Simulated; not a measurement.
**Single-point calculation of GdCo2B2**

- system: GdCo2B2 (I4/mmm, 5 atoms in the cell)
- method: DFT, PBEsol, dispersion d4, plane waves, PAW, spin-polarised

The structure was built on a prototype by a generator; it need not be a known phase. Figures and captions count atoms from 1; the log counts them from 0 in places.

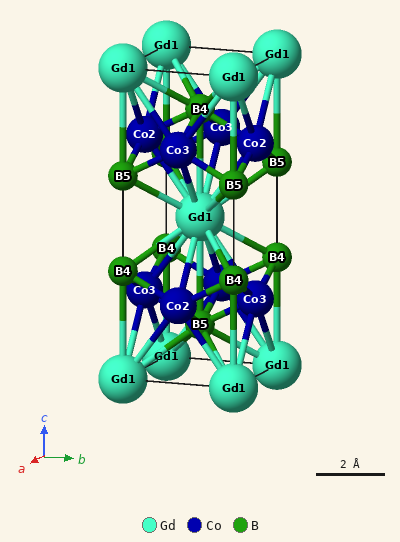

Figure 1. The input geometry (ball-and-stick view of the cell 2 times as large as that of the calculation, set on its symmetry axes, seen slightly off an axis; atoms are numbered from 1 in the order of the input). An atom can appear more than once, as a periodic image.

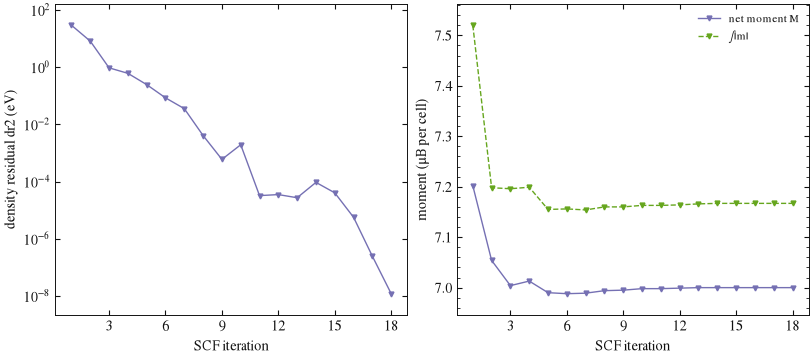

Figure 2. Convergence of the self-consistent field: density residual dr2 and magnetic moment against the SCF iteration. The residual falls unevenly and jumps up by a factor of two or more 2 times on the way down. The net moment goes from 7.2 to 7.0 μB per cell.

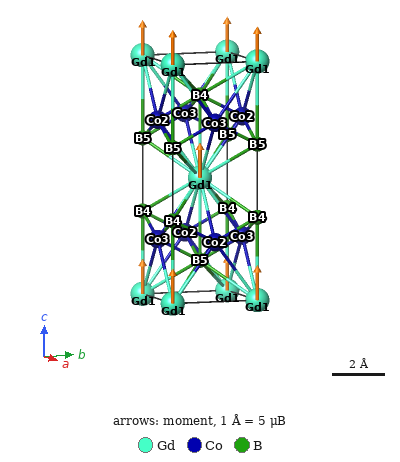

Figure 3. Magnetic moments of the sites as orange arrows (ball-and-stick view of the cell 2 times as large as that of the calculation, set on its symmetry axes, seen slightly off an axis; atoms are numbered from 1 in the order of the input); small moments hardly show. The run is collinear, so the axis drawn is arbitrary. Site moments: Gd1 (6.94 μB). They are counted near the atoms and needn't add up to the moment of the cell.

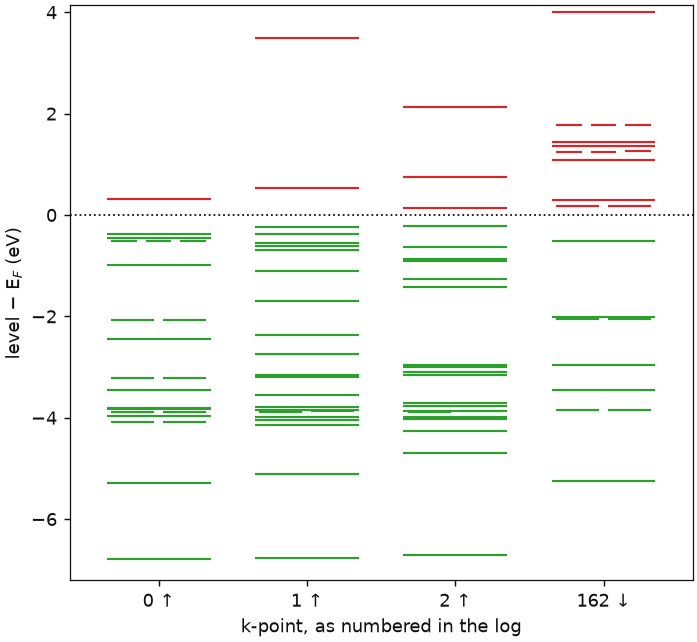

Figure 4. Kohn–Sham levels near the Fermi level (dotted) at the few k-points that the log prints; levels within 0.02 eV of each other stand side by side. The system is metallic on the full mesh.

The input that produced these results follows, with the program's output.

## Input
```yaml
crystal:
  lattice:
    - [-1.7591758071, 1.7591758071, 4.706096535]
    - [1.7591758071, -1.7591758071, 4.706096535]
    - [1.7591758071, 1.7591758071, -4.706096535]
  atoms:
    - { symbol: Gd, position: [0.0, 0.0, 0.0], spin: 7.63 }
    - { symbol: Co, position: [0.75, 0.25, 0.5] }
    - { symbol: Co, position: [0.25, 0.75, 0.5] }
    - { symbol: B, position: [0.3468358848, 0.3468358848, 0.0] }
    - { symbol: B, position: [0.6531641152, 0.6531641152, 0.0] }
basis:
  ecutwfc: 420
kpoints:
  mp_grid: { grid: [12, 12, 12] }
hamiltonian:
  xc: pbesol
  dispersion: d4
scf:
  occupations: { method: gaussian, width: 0.05 }
  lower_state_search: "off"
output:
  forces: true
  eigenvalues: true
  stress: true
magnetization:
  spin_polarized: true
```

Launch command:
```bash
dft run input.yaml --threads 8 --pin off --max-ram 14336MiB --backend cpu --events-out ev --progress --plain --runs-dir out
```

## What the program printed
```
basis.fft_grid_basis auto: the FFT boxes are laid along the combinations [[1, 0, 1], [0, 1, 1], [0, 0, 1]] of the cell's own vectors, 3.518, 3.518 and 5.323 Å long. The dense box has 24×24×36 points. Along the cell's own vectors, as sized, it would have 36×36×36, 2.25 times as many. Of the 16 symmetry operations that the crystal satisfies within crystal.symmetry.tolerance (time reversal apart; of a slab, those that keep its plane) the dense box along the cell's own vectors carries 16, and the one as laid loses 12 of those. basis.fft_grid_basis: typed keeps the cell's own vectors: state it where this run's energies or levels are differenced outside the engine with another run's, or held beside a run that keeps those vectors.
Engine: dft, aarch64-unknown-linux-gnu
Pseudopotentials: kind: paw
Pseudopotential: Gd, paw, valence charge 18, recommended cutoff 420 eV (normal), Gd.paw
Pseudopotential: Co, paw, valence charge 17, recommended cutoff 420 eV (normal), Co.paw
Pseudopotential: B, paw, valence charge 3, recommended cutoff 420 eV (normal), B.paw
Functional definition: PBEsol
  exchange = pbesol_x
  correlation = pbesol_c
Crystal: 5 atoms, lattice volume = 58.256 Å³
Basis set: ecut = 420 eV, 1135 PW (Γ), FFT grids on a1+a3, a2+a3, a3, exchange–correlation on 48×48×72 points (8 copies of the dense FFT grid, shifted against one another)
Bands: 40, of which v1, the nominal top of the filled ones, is band 29 counted from 1 (28 counted from 0)
Symmetry: 16 space group operations
Space group: I4/mmm (ITA 139), of the structure as read, at distance tolerance 3.9e-5 Å
Magnetic group: BNS 139.531 (UNI 1191), of the structure as read, at distance tolerance 3.9e-5 Å
k-points: 163 of 1728
Non-local potential: Gd, projectors of the file, l = 0: 3, l = 1: 2, l = 2: 2, l = 3: 3
Non-local potential: Co, projectors of the file, l = 0: 3, l = 1: 2, l = 2: 3, l = 3: 1
Non-local potential: B, projectors of the file, l = 0: 2, l = 1: 2, l = 2: 1
PAW form: soft (Blöchl's): semilocal exchange-correlation on the pseudo side does not see the compensation charge
PAW frozen core: Gd, regenerated for the run's functional, and the local potential with it (the file was generated under x = pbe(κ = 0.804, μ = 0.2195149727645171), c = pbe(β = 0.06672455060314922))
PAW frozen core: Co, regenerated for the run's functional, and the local potential with it (the file was generated under x = pbe(κ = 0.804, μ = 0.2195149727645171), c = pbe(β = 0.06672455060314922))
PAW frozen core: B, regenerated for the run's functional, and the local potential with it (the file was generated under x = pbe(κ = 0.804, μ = 0.2195149727645171), c = pbe(β = 0.06672455060314922))
PAW one-centre angular grid: Gd, 590 points (default); XC on 64 Gauss nodes
PAW one-centre angular grid: Co, 590 points (default); XC on 64 Gauss nodes
PAW one-centre angular grid: B, 110 points (default); XC on 64 Gauss nodes
Initial density: superposition of atomic densities (chi_scale 0.1, normalization cell, long waves kept (reshape's long-wave potential 0.00 eV rms))
Starting moments: Σ|m| = 7.63 μB on 1 of 5 sites
Initial wavefunctions: pseudopotential atomic-orbital guess
Functional: x = pbesol(κ = 0.804, μ = 0.12345679012345678), c = pbesol(β = 0.046)
SCF iter   1: F=—  HF=-19723.938955 eV  |F-HF|=—  |Δ(HF+E_count)|=         —  Δρ=2.30e-1 (↑2.14e-1 ↓2.30e-1)  dr2=2.94e1  dr2_m=1.64e1  M=7.202 μB ∫|m|=7.520 μB  β_m=1.00  ethr=3.10e-3  ⟨swp⟩=5.9  Hψ=49155  notcnv=0  defer=8
preconditioner: auto → Kerker (q_TF=auto, 2.726 Å⁻¹)  [metal: Δε(μ)=0.006 eV  Ē_g=8.611 eV  σ=0.050 eV  W_gap=0.07  n_scr=24 (ndim 8)  ℏωp=30.8 eV  f_vac=0.000  D(μ)=3.35/eV (n_scr^D=32)]
spin=Collinear: Kerker preconditioning applied to the charge; magnetization (m = ρ↑ − ρ↓) channel mixes plain (no charge-response kernel on spin).
SCF iter   2: F=—  HF=-19719.072729 eV  |F-HF|=—  |Δ(HF+E_count)|=    4.87e0  Δρ=6.70e-2 (↑6.57e-2 ↓6.70e-2)  dr2=8.19e0  dr2_m=2.11e-1  M=7.054 μB ∫|m|=7.198 μB  β_m=0.30  ethr=3.10e-3  ⟨swp⟩=3.0  Hψ=30949  notcnv=0  defer=1000
SCF iter   3: F=—  HF=-19721.251687 eV  |F-HF|=—  |Δ(HF+E_count)|=    2.18e0  Δρ=2.46e-2 (↑1.83e-2 ↓2.46e-2)  dr2=9.53e-1  dr2_m=8.69e-2  M=7.004 μB ∫|m|=7.196 μB  β_m=0.30  ethr=3.10e-3  ⟨swp⟩=2.9  Hψ=24873  notcnv=0  defer=1054
SCF iter   4: F=—  HF=-19722.386681 eV  |F-HF|=—  |Δ(HF+E_count)|=    1.13e0  Δρ=1.70e-2 (↑1.70e-2 ↓1.70e-2)  dr2=6.13e-1  dr2_m=5.76e-2  M=7.013 μB ∫|m|=7.199 μB  β_m=1.00  ethr=1.64e-3  ⟨swp⟩=2.7  Hψ=23108  notcnv=0  defer=1045
SCF iter   5: F=—  HF=-19722.800350 eV  |F-HF|=—  |Δ(HF+E_count)|=   4.14e-1  Δρ=9.61e-3 (↑9.61e-3 ↓8.85e-3)  dr2=2.47e-1  dr2_m=2.08e-4  M=6.990 μB ∫|m|=7.155 μB  β_m=0.30  ethr=1.06e-3  ⟨swp⟩=2.5  Hψ=17257  notcnv=0  defer=1071
SCF iter   6: F=—  HF=-19723.074644 eV  |F-HF|=—  |Δ(HF+E_count)|=   2.74e-1  Δρ=8.17e-3 (↑7.06e-3 ↓8.17e-3)  dr2=8.52e-2  dr2_m=1.52e-3  M=6.988 μB ∫|m|=7.156 μB  β_m=0.30  ethr=4.25e-4  ⟨swp⟩=3.0  Hψ=23669  notcnv=0  defer=1077
SCF iter   7: F=—  HF=-19723.254145 eV  |F-HF|=—  |Δ(HF+E_count)|=   1.80e-1  Δρ=5.37e-3 (↑4.72e-3 ↓5.37e-3)  dr2=3.57e-2  dr2_m=8.42e-4  M=6.989 μB ∫|m|=7.154 μB  β_m=0.30  ethr=1.47e-4  ⟨swp⟩=2.3  Hψ=20125  notcnv=0  defer=1076
SCF iter   8: F=—  HF=-19723.338997 eV  |F-HF|=—  |Δ(HF+E_count)|=   8.49e-2  Δρ=1.76e-3 (↑1.60e-3 ↓1.76e-3)  dr2=4.09e-3  dr2_m=4.43e-4  M=6.994 μB ∫|m|=7.160 μB  β_m=1.00  ethr=6.16e-5  ⟨swp⟩=2.4  Hψ=22025  notcnv=0  defer=1076
SCF iter   9: F=—  HF=-19723.379812 eV  |F-HF|=—  |Δ(HF+E_count)|=   4.08e-2  Δρ=5.27e-4 (↑5.24e-4 ↓5.27e-4)  dr2=6.01e-4  dr2_m=1.24e-5  M=6.995 μB ∫|m|=7.160 μB  β_m=1.00  ethr=7.05e-6  ⟨swp⟩=2.0  Hψ=18779  notcnv=0  defer=1076
SCF iter  10: F=—  HF=-19723.399640 eV  |F-HF|=—  |Δ(HF+E_count)|=   1.98e-2  Δρ=1.11e-3 (↑1.01e-3 ↓1.11e-3)  dr2=1.95e-3  dr2_m=7.49e-6  M=6.998 μB ∫|m|=7.163 μB  β_m=1.00  ethr=1.04e-6  ⟨swp⟩=2.0  Hψ=20567  notcnv=0  defer=1076
SCF iter  11: F=—  HF=-19723.409525 eV  |F-HF|=—  |Δ(HF+E_count)|=   9.89e-3  Δρ=1.86e-4 (↑1.86e-4 ↓1.54e-4)  dr2=3.25e-5  dr2_m=2.76e-6  M=6.998 μB ∫|m|=7.163 μB  β_m=0.30  ethr=1.04e-6  ⟨swp⟩=2.0  Hψ=22928  notcnv=0  defer=1076
Mixer restart at iter 11: flushing history
spin-set hold released at iteration 11 (settled: charge residual and site-moment steps within their bounds): the magnetisation degrees of freedom join the quasi-Newton model from the next iteration; the mixer history was flushed
SCF iter  12: F=—  HF=-19723.414674 eV  |F-HF|=—  |Δ(HF+E_count)|=   5.15e-3  Δρ=1.75e-4 (↑1.75e-4 ↓1.31e-4)  dr2=3.53e-5  dr2_m=3.20e-6  M=6.999 μB ∫|m|=7.164 μB  β_m=0.65  ethr=5.61e-8  ⟨swp⟩=2.0  Hψ=20530  notcnv=0  defer=1076
SCF iter  13: F=—  HF=-19723.419845 eV  |F-HF|=—  |Δ(HF+E_count)|=   5.17e-3  Δρ=1.12e-4 (↑1.04e-4 ↓1.12e-4)  dr2=2.74e-5  dr2_m=1.16e-6  M=7.000 μB ∫|m|=7.166 μB  β_m=0.82  ethr=5.61e-8  ⟨swp⟩=2.6  Hψ=21714  notcnv=0  defer=1076
SCF iter  14: F=—  HF=-19723.419848 eV  |F-HF|=—  |Δ(HF+E_count)|=   2.72e-6  Δρ=2.54e-4 (↑2.54e-4 ↓2.34e-4)  dr2=9.43e-5  dr2_m=4.20e-7  M=7.000 μB ∫|m|=7.167 μB  β_m=0.82  ethr=4.72e-8  ⟨swp⟩=2.0  Hψ=18066  notcnv=0  defer=1076
SCF iter  15: F=—  HF=-19723.419842 eV  |F-HF|=—  |Δ(HF+E_count)|=   5.63e-6  Δρ=1.54e-4 (↑1.43e-4 ↓1.54e-4)  dr2=4.07e-5  dr2_m=5.28e-8  M=7.000 μB ∫|m|=7.167 μB  β_m=0.66  ethr=4.72e-8  ⟨swp⟩=2.0  Hψ=20373  notcnv=0  defer=1076
SCF iter  16: F=—  HF=-19723.419839 eV  |F-HF|=—  |Δ(HF+E_count)|=   2.98e-6  Δρ=6.17e-5 (↑5.50e-5 ↓6.17e-5)  dr2=5.67e-6  dr2_m=2.17e-8  M=7.000 μB ∫|m|=7.167 μB  β_m=0.74  ethr=4.72e-8  ⟨swp⟩=1.0  Hψ=12046  notcnv=0  defer=1076
SCF iter  17: F=—  HF=-19723.419839 eV  |F-HF|=—  |Δ(HF+E_count)|=   3.29e-7  Δρ=1.11e-5 (↑9.84e-6 ↓1.11e-5)  dr2=2.47e-7  dr2_m=9.01e-9  M=7.000 μB ∫|m|=7.167 μB  β_m=0.66  ethr=9.77e-9  ⟨swp⟩=2.1  Hψ=15281  notcnv=0  defer=1076
SCF iter  18: F=-19723.419839 eV  HF=-19723.419839 eV  |F-HF|=7.68e-9  |Δ(HF+E_count)|=   6.05e-8  Δρ=3.40e-6 (↑3.40e-6 ↓2.68e-6)  dr2=1.21e-8  dr2_m=1.05e-9  M=7.000 μB ∫|m|=7.167 μB  ethr=1.72e-10  ⟨swp⟩=11.5  Hψ=59235  notcnv=0
SCF 1 converged in 18 iterations: F = -19723.419839 eV  dr2 = 1.21e-8
  greatest PAW one-centre occupation: 1.000 electrons in one spin orbital (limit 2), on the Co atom at site 2 (counted from 0), in its partial waves of l = 0
SCF converged after 18 iterations
Magnetization: 7.0004 μB (32.5002 up, 25.4998 down)
Absolute magnetization: 7.1668 μB (∫|ρ↑−ρ↓|, with the PAW one-centre terms)
Spin contamination: 0.0602 ħ² per cell (⟨S²⟩ above its minimum at these occupations)
Per-site moments (μB) at R_I (Å): [(6.938168261152014, 1.1860819793696966), (-0.02362778672903896, 0.8172726273772324), (-0.023627786729039073, 0.8172726273772324), (-0.011403519114637191, 0.8172726273772324), (-0.011403519114637498, 0.8172726273772325)]
Free energy (F): -19723.419839 eV
Harris-Foulkes:  -19723.419839 eV  (|F-HF|=7.68e-9)
Internal energy: -19723.417855 eV  (E = F + TS)
E sigma→0 (E₀):  -19723.418847 eV
Entropy (-TS):   -0.001983 eV (-0.397 meV/atom)
Fermi energy:    16.217603 eV
--- Per-component energies (eV) ---
  E_band       = -461.241788
  E_kinetic    = 1419.755919
  E_local      = -9019.407592  (includes V_loc(G=0)·N_el)
  E_nonlocal   = 1219.617619
  E_hartree    = 3873.518892
  E_xc         = -616.775630
  E_vxc        = -745.192782  (∫ρ·V_xc dr)
  E_paw        = -9460.672068  (= ΣΔE_a)
  E_vpaw       = -1083.059372  (= ΣTr[D̂ρ^β])
  E_aug_tail   = 0.000141  (compensation charges beyond the density's cutoff)
  E_ewald      = -7139.395736
  E_disp       = -1.126831  (pairwise vdW)
  E_core_change = 1.067431  (= ΣΔE_core)
  E_smearing   = -0.001983  (= −TS)
  E_closure    = -0.000000  (closes the sum)
  Σ components = -19723.419839   (vs F -19723.419839, Δ=0.00e0)
--- Forces (eV/Å), atoms counted from 1 ---
  atom   1  Gd    -0.00000000     0.00000000     0.00000000
  atom   2  Co    -0.00000000     0.00000000    -0.00000000
  atom   3  Co     0.00000000     0.00000000     0.00000000
  atom   4  B      0.00000000     0.00000000     0.00779150
  atom   5  B      0.00000000     0.00000000    -0.00779150
  max |Σ_I F_I| component: 2.08e-17 eV/Å
--- Stress (GPa, compression-positive) ---
       -3.219576      -0.000000       0.000000
       -0.000000      -3.219576       0.000000
        0.000000       0.000000      -3.120126
  P = ⅓ Tr σ = -3.1864 GPa (-31.864 kbar)
--- Band table (eV; the first three rows and the last of 326) ---
  k-point 0 ↑: bands = ["-78.5235", "-78.4843", "-42.1026", "-42.1026", "-41.9364", "-41.9364", "-41.7912", "-41.7524", "-28.0957", "-5.5973", "-5.3877", "-5.3877", "5.6992", "9.4278", "10.9275", "12.1279", "12.1279", "12.2483", "12.3376", "12.3376", "12.3932", "12.4133", "12.7712", "12.9928", "12.9928", "13.7718", "14.1445", "14.1445", "15.2273", "15.7138", "15.7138", "15.7139", "15.7640", "15.8330", "16.5241", "21.0333", "21.0333", "21.2714", "22.1754", "23.1017"]
  k-point 1 ↑: bands = ["-78.5222", "-78.4856", "-42.1041", "-42.0904", "-41.9491", "-41.9352", "-41.7899", "-41.7537", "-28.0915", "-5.5887", "-5.4263", "-5.4185", "5.8829", "9.4476", "11.1136", "12.0784", "12.1632", "12.2402", "12.3374", "12.3401", "12.3752", "12.4220", "12.6697", "13.0169", "13.0638", "13.4700", "13.8433", "14.5145", "15.1134", "15.5322", "15.6052", "15.6732", "15.8459", "15.9782", "16.7405", "19.7094", "21.1479", "22.0430", "22.2510", "22.2826"]
  k-point 2 ↑: bands = ["-78.5185", "-78.4892", "-42.1083", "-42.0570", "-41.9839", "-41.9321", "-41.7863", "-41.7573", "-28.0803", "-5.5655", "-5.5252", "-5.5017", "6.4051", "9.5060", "11.5223", "11.9608", "12.1902", "12.2387", "12.3229", "12.3423", "12.3475", "12.4406", "12.5152", "13.0692", "13.1193", "13.2097", "13.2634", "14.8041", "14.9521", "15.3157", "15.3440", "15.5934", "16.0084", "16.3529", "16.9764", "18.3435", "21.4114", "21.7298", "22.1820", "22.5854"]
  k-point 162 ↓: bands = ["-78.5517", "-78.5127", "-42.1217", "-42.1217", "-41.9555", "-41.9555", "-41.8363", "-41.7975", "-25.0628", "-3.5521", "-3.1360", "-3.1360", "6.8744", "8.4641", "10.9759", "12.3677", "12.3677", "12.7732", "13.2525", "14.1724", "14.1724", "14.1962", "15.7009", "16.3971", "16.3971", "16.5111", "17.3120", "17.4699", "17.4699", "17.4732", "17.5880", "17.6536", "17.9962", "17.9962", "17.9995", "20.2219", "20.8650", "20.8650", "22.1816", "22.5374"]
```

## Summary

| quantity | value |
| --- | --- |
| outcome | converged |
| space group (tolerance 0.01 Å) | I4/mmm (139) |
| electrons treated | 58 |
| free energy | −19723.4198 eV |
| Fermi energy | 16.218 eV |
| gap on the k-point mesh | none (metallic) |
| net moment of the cell | 7.00 μB |
| integrated absolute moment | 7.17 μB |
| pressure | −3.19 GPa |
| largest force (length of the vector) | 0.008 eV/Å |
| hardware | 8 threads of Arm Neoverse V1, 24 GiB of memory available, shared host |
| wall time | 13 s (CPU time 88 s) |
| peak memory | 0.85 GiB |

## Remarks

Settings chosen away from the usual ones: hamiltonian.dispersion set to d4.
